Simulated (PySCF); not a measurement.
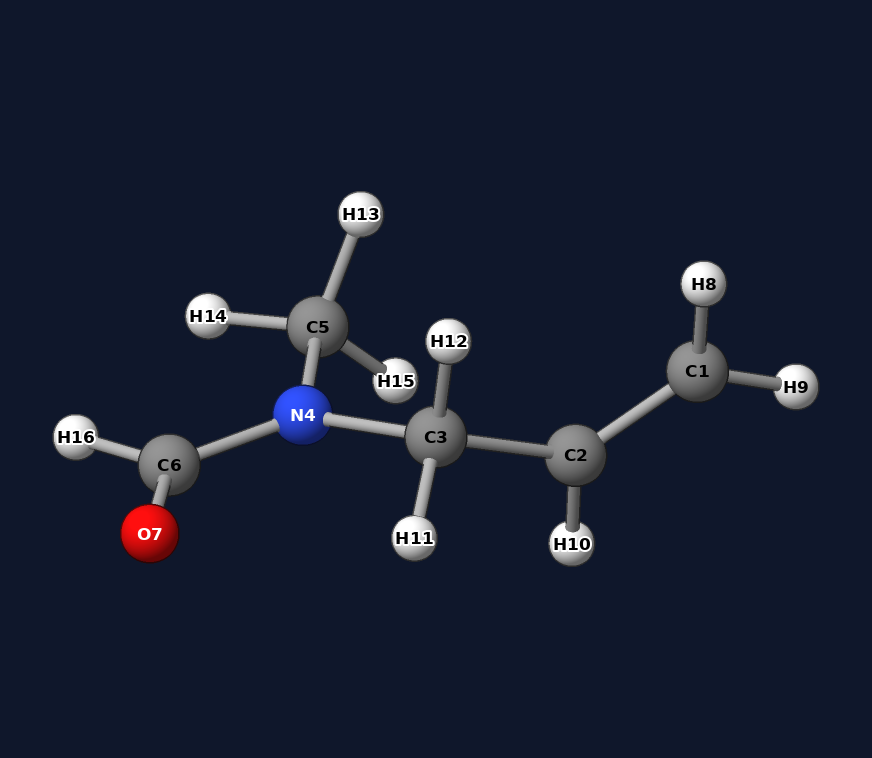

The questions are on isotropic NMR shieldings of the C atoms. Geometry: an image of a reaction path computed with GFN2-xTB, not a minimum. Properties computed with GIAO PBE0/pcSseg-1 NMR shielding, non-relativistic, gas phase (PySCF 2.14.0).

List the isotropic NMR shieldings of the C atoms.

```json
{"atom": "C1", "σ (ppm)": "60.3"}
{"atom": "C2", "σ (ppm)": "41.4"}
{"atom": "C3", "σ (ppm)": "136.0"}
{"atom": "C5", "σ (ppm)": "151.9"}
{"atom": "C6", "σ (ppm)": "23.8"}
```

Cost: the PBE0/pcSseg-1 NMR shielding run behind this (16 atoms in its input) took 14 s (wall time) on one thread (processor not recorded).
